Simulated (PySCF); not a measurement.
Lu(OH)3(NH3), run with PySCF.

```
mol = gto.M(atom='''
Lu     0.13583    -0.18867     0.23299
O      1.14299     1.28988     1.17868
H      1.67340     1.90874     1.69390
O     -1.38657    -1.08356     1.21990
H     -2.01838    -1.57011     1.76253
O      1.08394    -1.21697    -1.23081
H      1.60652    -1.76192    -1.83078
N     -1.20883     1.23441    -1.21467
H     -1.80504     1.87958    -0.67760
H     -0.62044     1.81346    -1.83008
H     -1.83298     0.68860    -1.82519''',
    basis={'Lu': 'lcecp-1-SVP', 'O': 'def2-SVP', 'H': 'def2-SVP', 'N': 'def2-SVP'},
    ecp={'Lu': 'lcecp-1-SVP'},
    charge=0, spin=0)
mf = dft.RKS(mol, xc='PBE')
mf.grids.atom_grid = (50, 194)  # f atoms: at least (60, 302), unpruned
mf = mf.density_fit()  # Lu AutoAux, O def2-universal-JKFIT, H def2-universal-JKFIT, N def2-universal-JKFIT
mf.conv_tol = 1e-08; mf.max_cycle = 8
mf.kernel(dm0)
```

Run as:
```bash
OMP_NUM_THREADS=2 python run.py
```

**What does the convergence history look like?**

The run gave up at step 8 without converging. The orbital gradient goes from 0.8 at the first step to 8 × 10⁻⁴ at the last.

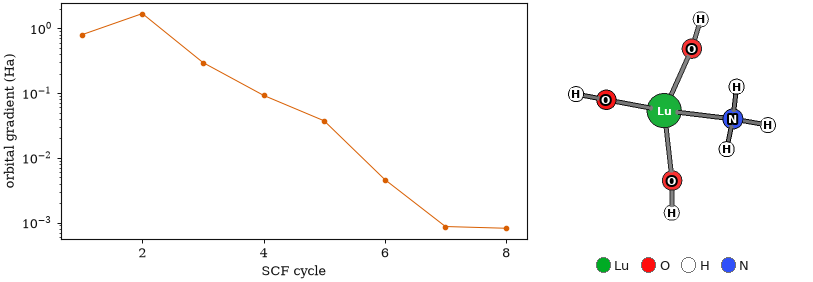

Beside the plot: the molecule.

SCF cycles of a calculation: orbital gradient.

Timing: the PySCF run behind this (11 atoms in its input) lasted 3.8 s of wall time on 2 threads of Arm Neoverse V1. The host was shared, so the time is rough.
